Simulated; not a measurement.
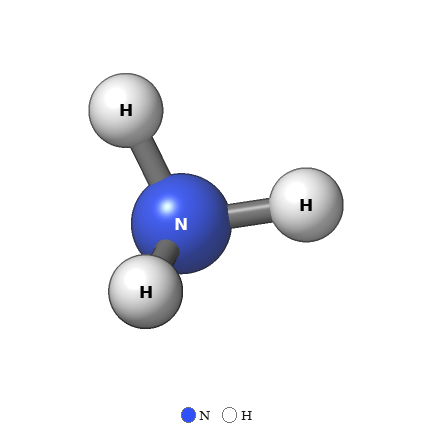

The geometry was computed by an optimisation with PBE0-D4/def2-TZVP. Level of theory: RKS PBE0-D4/def2-TZVP.

**Give the harmonic zero-point energy at this level.**

90.5 kJ/mol.

**Estimate the dipole moment.**

1.69 D.

Time and hardware: the PBE0-D4/def2-TZVP vibrational analysis behind this (4 atoms in its input) needed 2.5 s (wall time) on 2 threads of Arm Neoverse V1. The host was shared, so the time is rough. The program was a development build.
